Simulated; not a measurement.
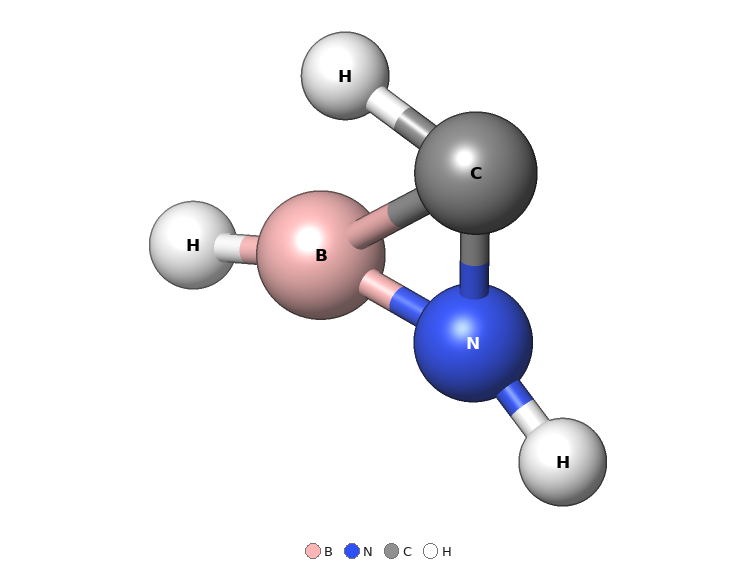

Charge +1, singlet. Computed geometry: PBE0-D4/def2-TZVP optimisation. No frequency run is at hand to confirm it as a minimum. Method: RKS PBE0-D4/def2-TZVPP.

What does the calculation give?

The species is CH₃BN⁺.
- HOMO energy (Kohn–Sham orbital): −14.95 eV
- LUMO energy (Kohn–Sham orbital): −8.73 eV
- HOMO–LUMO gap: 6.23 eV

Time and hardware: the PBE0-D4/def2-TZVPP run behind this (6 atoms in its input) needed 0.9 s on 2 threads of Arm Neoverse V2. The host was shared, and the program was a development build.
